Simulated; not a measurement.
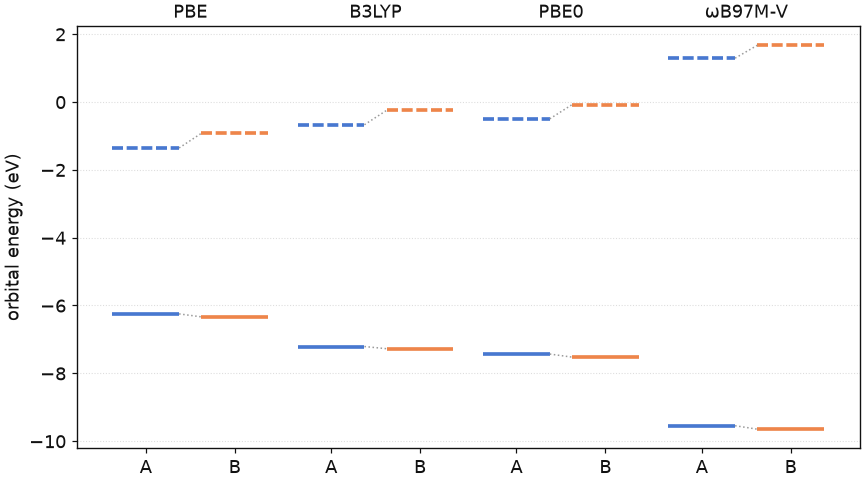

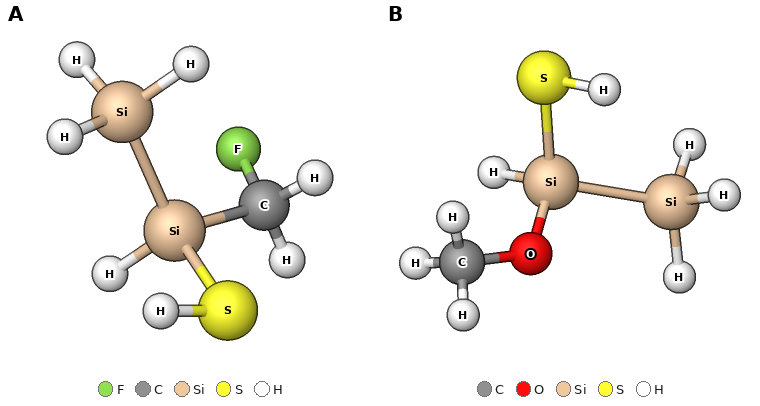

One change: A, CH₇FSSi₂ (SMILES FC[Si@H]([SiH3])S), becomes B, CH₈OSSi₂ (SMILES CO[Si@H]([SiH3])S). CH₂F (bound through C) on Si is replaced by CH₃O (bound through O). HOMO (solid) and LUMO (dashed) computed in def2-TZVPP at PBE0-D4/def2-TZVP geometries, both minima by their frequencies, gas phase. Empty levels above zero depend strongly on the basis.

> What does the change do to HOMO and LUMO?

PBE: the HOMO falls by 0.09 eV, the LUMO rises by 0.43 eV, and the separation goes from 4.89 to 5.41 eV. B3LYP: the HOMO falls by 0.06 eV, the LUMO rises by 0.43 eV, and the separation goes from 6.54 to 7.03 eV. PBE0: the HOMO falls by 0.09 eV, the LUMO rises by 0.42 eV, and the separation goes from 6.94 to 7.44 eV. ωB97M-V: the HOMO falls by 0.10 eV, the LUMO rises by 0.38 eV, and the separation goes from 10.84 to 11.32 eV.

> Do the functionals agree on the effect?

They agree on the direction for both levels; the HOMO shift lies between −0.10 and −0.06 eV and the LUMO shift between 0.38 and 0.43 eV, while the separations themselves differ by up to 5.9 eV between functionals.

Caveats: one conformer of each flexible molecule.
